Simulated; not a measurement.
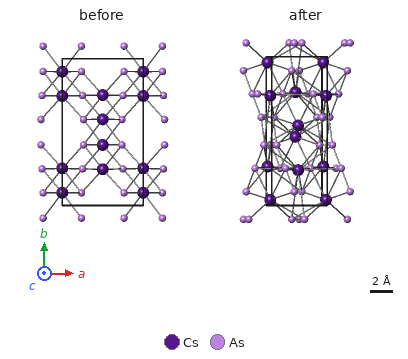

The structure of a crystal of Cs$_{2}$As$_{3}$ (built on the Sc2Se3-15 type type) before (left) and after (right) a relaxation, at one scale.

A ball-and-stick model of the conventional cell (2 times the calculation's cell), seen along the c axis. Lengths and directions refer to the drawn axes.

Method: DFT, PBEsol, plane waves, PAW. (plane-wave cutoff 420 eV; k-point mesh 4 × 4 × 4; occupations fermi dirac; smearing width 0.03 eV; no spin polarisation; cell and atoms relaxed; force threshold 0.01 eV/Å; at most 120 steps)

**Describe what moved and what it gained.**

The run was cut off at its time limit before the relaxation converged, so the last structure is only a point on the way. The energy falls by 15.055 eV per cell of the calculation in 27 accepted moves (28 points after the start). Largest force component: 0.44 eV/Å at the start, 0.042 eV/Å at the end. Pressure: 0.88 GPa at the start and 0.14 GPa at the end. The line search rejected the trial step at point 25 of the run. The largest moves relative to the cell, 2.74 Å, are those of As atoms. Largest moves by element: As 2.74 Å, Cs 0.68 Å. The drawn cell changes as follows: a 8.007 → 5.984 Å (−25.3 %), b 13.653 → 13.842 Å (+1.4 %), c 7.877 → 10.078 Å (+27.9 %), β 109.8° → 117.1°; the volume changes by −8.3 %. Some distances before and after: As–Cs 7.384 → 3.988 Å, As–Cs 3.187 → 5.978 Å, As–As 4.687 → 2.304 Å, As–As 4.593 → 2.452 Å. New bonds form: As–As (4.69 → 2.30 Å), As–Cs (5.61 → 3.95 Å), As–Cs (5.65 → 4.03 Å), As–Cs (5.75 → 3.71 Å). Bonds break: As–Cs (3.19 → 5.98 Å). Among the angles between lasting bonds that change: As–Cs–As 86.5° → 154.8°, As–Cs–As 177.0° → 115.1°, As–Cs–As 179.5° → 120.5°. The space group stays C2/c (No. 15). Cost: 5.7 min on 4 threads of Arm Neoverse V1, on a shared host, peak memory 1.4 GiB.
